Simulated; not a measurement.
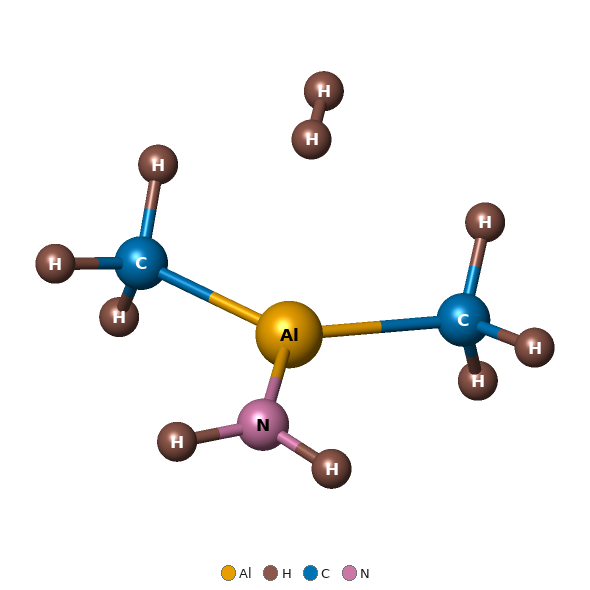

Harmonic vibrations computed with RKS PBE0-D4/def2-TZVP at a stationary point of the same level.

Question: How many imaginary frequencies does it have?

Answer: A minimum: no imaginary frequency, and the lowest mode lies at 44 cm⁻¹.

Question: List the wavenumbers.

Answer: 36 modes: 44, 51, 109, 110, 146, 162, 181, 195, 198, 394, 404, 416, 551, 571, 604, 642, 684, 699, 756, 838, 1220, 1221, 1438, 1442, 1447, 1449, 1569, 3034, 3035, 3107, 3108, 3122, 3122, 3606, 3697, 4352 cm⁻¹.

A run of the PBE0-D4/def2-TZVP vibrational analysis behind this (14 atoms in its input) took 2.6 min (wall time) on 4 threads of Arm Neoverse V1. The host was shared, and the program was a development build.
